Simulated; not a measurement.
# States layer by layer in honeycomb ZnO under 2H-WSSe

The density of states of honeycomb ZnO under 2H-WSSe, projected onto the atoms of each layer (PBE-D3(BJ), 18 × 18 k-points in the plane). Symbols along the top name the layers, the dashed line is the valence edge. The brightest or darkest 1 % of values share one colour.

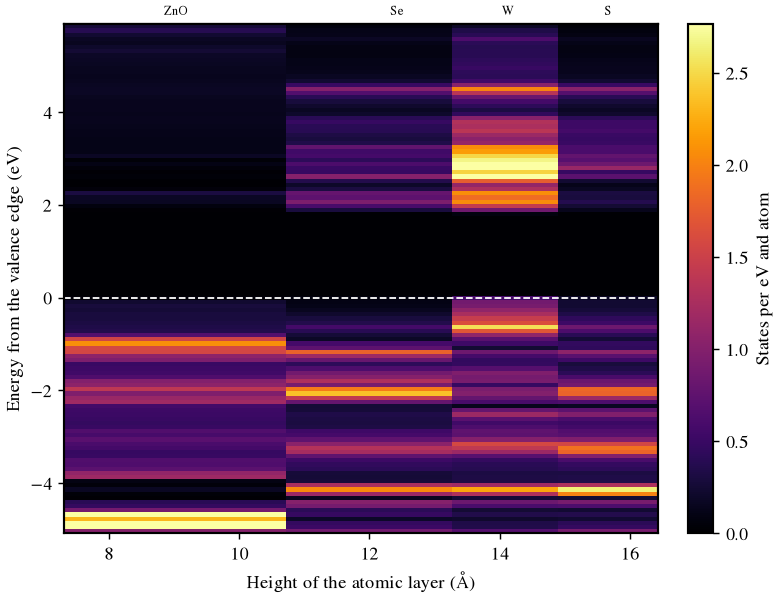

On this mesh of k-points the gap is 1.73 eV, and no layer has states in it. In the top 1 eV of the valence band the W layer at 14.1 Å has the most states per atom (1.20 per eV), in the lowest 1 eV of the conduction band the W layer at 14.1 Å (1.57). Spin–orbit coupling is left out. Both sheets share one cell in the plane, so at least one of them is strained.

Values given without a source come from calculations.

Cost of the run (SCF, bands and DOS, PBE-D3(BJ), ZnWSeSO, 5 atoms, k-mesh 18×18×1, cutoff 420 eV): 60 s of wall time on 2 threads of Intel Xeon at 2.50GHz (Skylake/Cascade Lake), shared host.
